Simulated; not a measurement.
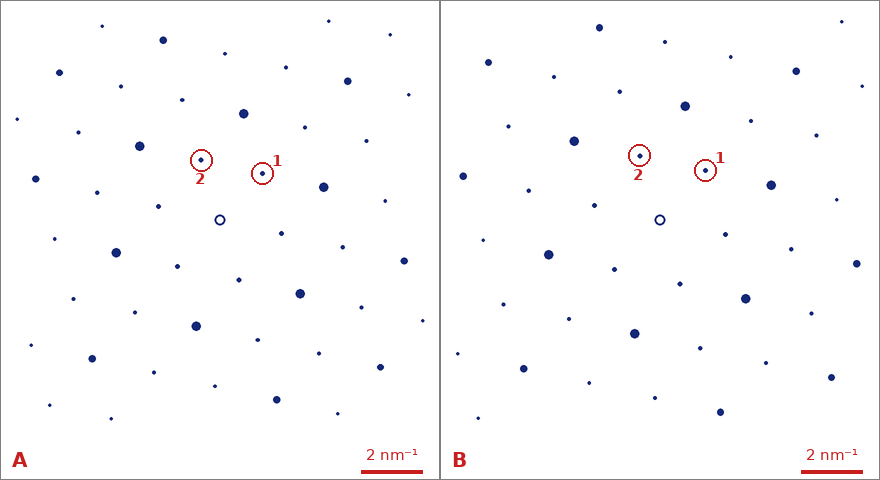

Kinematic electron diffraction patterns (120 kV, B = 0.5 Å², same scale) along [001] of the run's own cell, for the start and the end of one relaxation of Bi3Sb2 with DFT PBE, scalar-relativistic, plane waves, PAW. k mesh 12×12×6. The start is a generated model structure, and the relaxation ends in the nearest stationary point of its symmetry, not necessarily the ground state. Spot 1 is -1 0 0 and spot 2 is 0 -1 0 in both.

Start structure:

```
Sb Bi
1.0
     5.19631    0.00000    0.00000
    -2.59816    4.50014    0.00000
     0.00000    0.00000    7.28391
Sb Bi
2 3
Direct
  0.33333 0.66667 0.20186
  0.66667 0.33333 0.79814
  0.00000 0.00000 0.00000
  0.33333 0.66667 0.64100
  0.66667 0.33333 0.35900
```

> Which pattern belongs to the start structure, and which to the relaxed one?

B is the start: its cell gives d(1) = 4.500 Å, d(2) = 4.500 Å and an angle of 60.0°. A is the relaxed structure, with d(1) = 4.814 Å (+7.0 %), d(2) = 4.814 Å (+7.0 %) and 60.0°.

> What did the relaxation do to the structure and the energy?

The volume changed by +1.6 % to 34.61 Å³ an atom; with the mean shift removed, the atoms moved by up to 0.69 Å relative to the cell; the space group stayed P-3m1 (No. 164); the free energy fell by 54 meV an atom. Relaxed cell: a = 5.558 Å, b = 5.558 Å, c = 6.468 Å, α = 90.00°, β = 90.00°, γ = 120.00°.

Time and hardware: the PBE cell relaxation behind this (5 atoms in its input) took 5.2 min (wall time) on one thread of Intel Xeon 6975P-C (Granite Rapids), with a peak memory of 0.85 GiB. Command: `dft run input.yaml --threads 1 --pin off --max-ram 2560MiB --backend cpu --events-out ev --progress --plain --runs-dir out`. The host was shared, and the program was a development build.
